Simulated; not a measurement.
## TiGe (model cell, started as rocksalt type): heat capacity C_V against temperature, fitted and tested on a withheld row

System: TiGe (model cell, started as rocksalt type), 1 Ti and 1 Ge in the cell, space group Fm-3m. Cell as run: a = 3.672, b = 3.672, c = 3.672 Å, angles 60.0, 60.0, 60.0°, 2 atoms. From the study “TiGe (model cell, started as rocksalt type): phonons and vibrational spectra”.

Method: DFT PBE, scalar-relativistic, plane waves, PAW. Settings shared by all rows: cutoff 420 eV, 12×12×12 k-mesh, 4×4×4 q-mesh, Methfessel-Paxton occupations, smearing width 0.15 eV. The starting cell was built on a prototype and not taken from a measurement, so the phase need not exist. These are harmonic frequencies at zero temperature: anharmonic shifts, linewidths and thermal expansion are left out.

Harmonic thermodynamic functions per atom, from the density of states. Interpolated from a 4×4×4 q mesh.

Computed values, one withheld:

```tsv
temperature (K)	heat capacity C_V (J/mol-atom/K)
0	0.00
50	4.80
100	13.46
200	20.87
300	?
400	23.81
500	24.21
600	24.43
700	24.56
800	24.65
900	24.71
1000	24.76
```

**Question.** Fit the rows given and predict the heat capacity C_V at temperature = 300 K.

**Law.** At high temperature the harmonic heat capacity approaches 3R as C_V = 3R (1 − Θ²/20T² + b/T⁴), a parabola in 1/T², with Θ the second-moment Debye temperature. Only rows above 0.85 × 3R are used. In symbols, C_V = c0 + c1 w + c2 w², w = 10⁴/T², with heat capacity C_V in J/mol-atom/K.

**Fit.** Least squares on 7 rows gives c0 = 24.9427, c1 = -18.8162 and c2 = 11.249.

```tsv
temperature (K)	w	computed	fit	computed − fit
400	0.0625	23.81	23.811	-0.001
500	0.04	24.21	24.208	0.002
600	0.027778	24.43	24.429	0.001
700	0.020408	24.56	24.563	-0.003
800	0.015625	24.65	24.651	-0.001
900	0.012346	24.71	24.712	-0.002
1000	0.01	24.76	24.756	0.004
```

The intercept, 24.94, stands against 3R = 24.94 J/(mol K). From the linear term, Θ = √(−20 × 10⁴ c1 / c0) = 388 K.

**Prediction.** At temperature = 300 K, w = 0.11111, so the law predicts 22.991 J/mol-atom/K. The computed value is 22.98 J/mol-atom/K, 0.011 below the prediction (under 0.1 % of it). The row lies beyond the fitted rows, so this is an extrapolation. The miss is 4.4 times the rms residual of the fit, 0.002.

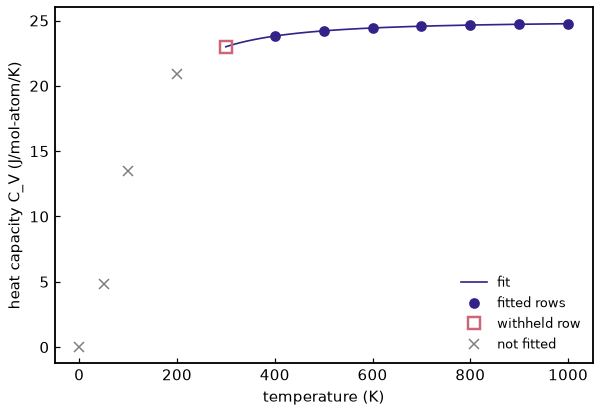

The rows, the fitted law and the withheld row.

Cost of the run (DFPT phonons, PBE, TiGe, 2 atoms, k-mesh 12×12×12, cutoff 420 eV, q-mesh 4×4×4): 5.1 min of wall time on 4 threads of Arm Neoverse V1, shared host.

[Logs are printed without paths, hosts, clocks, repeated set-up lines and the standing remarks that a program may print on its own settings, such as how far it seeks lower states.]

[Hosts, paths, dates, database ids (printed as entryN), source tags and the programs' standing remarks are cut or masked in the printed files.]
